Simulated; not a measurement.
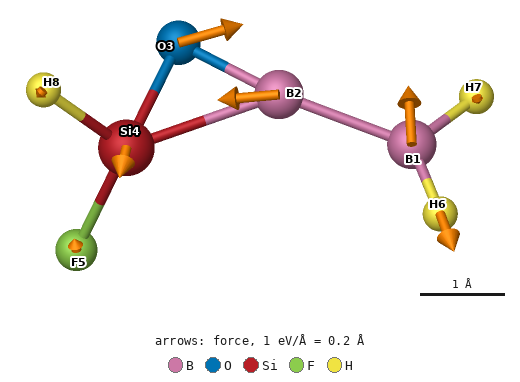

Starting geometry of B₂SiH₃OF (coarse preliminary run) with the computed forces as orange arrows. A ball-and-stick model, seen face on.

The start comes from a force field.

The calculation used RKS PBE-D4/def2-SVP. (force threshold 0.03 eV/Å; at most 200 steps)

Is this structure relaxed? If not, where do the atoms go?

It isn't relaxed: the largest force vector, on O3, is 4.07 eV/Å. The final displacements have little in common with the starting forces (cosine between the two patterns −0.05). H7 moves most after the best rigid fit: 1.60 Å. Largest moves by element: H 1.60 Å, B 0.86 Å, Si 0.73 Å, F 0.64 Å, O 0.48 Å. Some distances before and after: B1–Si4 3.424 → 2.042 Å, O3–Si4 1.672 → 1.945 Å, B2–O3 1.493 → 1.286 Å, B1–H6 1.110 → 1.221 Å. Among the angles between lasting bonds that change: B1–B2–Si4 139.9° → 65.7°, B1–B2–O3 151.8° → 132.3°, B2–Si4–O3 47.9° → 37.4°. Among other motions, torsion angles change about B2–O3 by about 140°. After 20 accepted moves (23 points after the start) the energy has fallen by 232.7 kJ/mol. The largest force component goes from 3.4 to 0.015 eV/Å. The line search rejected the trial steps at points 16, 18, 20 of the run, counted from 0.

Time and hardware: the run behind this (8 atoms in its input) took 29 s (wall time) on 2 threads of AMD EPYC 7B13. Command: `dft run in.yaml --threads 2 --pin off --events-out ev --progress --plain --max-ram 4352MiB`. The host was shared with other jobs. The program was a development build.
